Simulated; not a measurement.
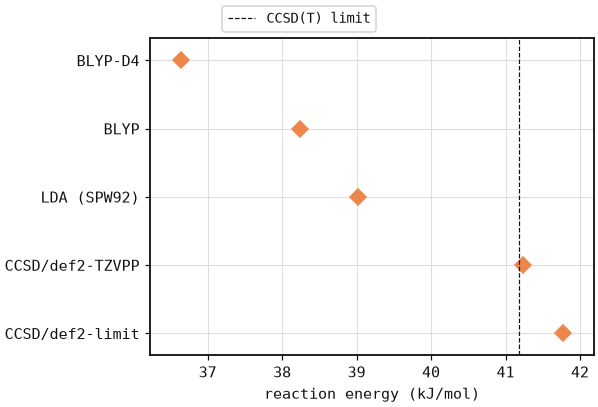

Electronic reaction energy of CH₄O₂Si (CO[Si]O) [singlet] + C₃H₁₀BN (CBN(C)C) → C₂H₇NOSi (CN(C)[Si]O) [singlet] + C₂H₇BO (CBOC) (SMILES in brackets) at several levels (functionals in def2-TZVPP unless a basis is named), isolated molecules at PBE0-D4 triple-zeta geometries, minima by their frequencies, no zero-point or thermal terms. The line is frozen-core CCSD(T) at the basis limit (MP2 extrapolated from triple and quadruple zeta, plus CCSD(T) less MP2 in a smaller set). No dispersion term is added to BLYP. The distance of CCSD/def2-TZVPP to the limit includes basis error.

### What range do the values span, the line included?

From 36.6 kJ/mol (BLYP-D4) to 41.8 kJ/mol (CCSD/def2-limit).

### Give the values.

```tsv
level	kJ/mol	less CCSD(T) limit
BLYP-D4	36.6	−4.5
BLYP	38.2	−2.9
LDA (SPW92)	39.0	−2.2
CCSD/def2-TZVPP	41.2	0.1
CCSD/def2-limit	41.8	0.6
CCSD(T) limit	41.2	0.0
```

Caveats: one conformer of each flexible molecule.
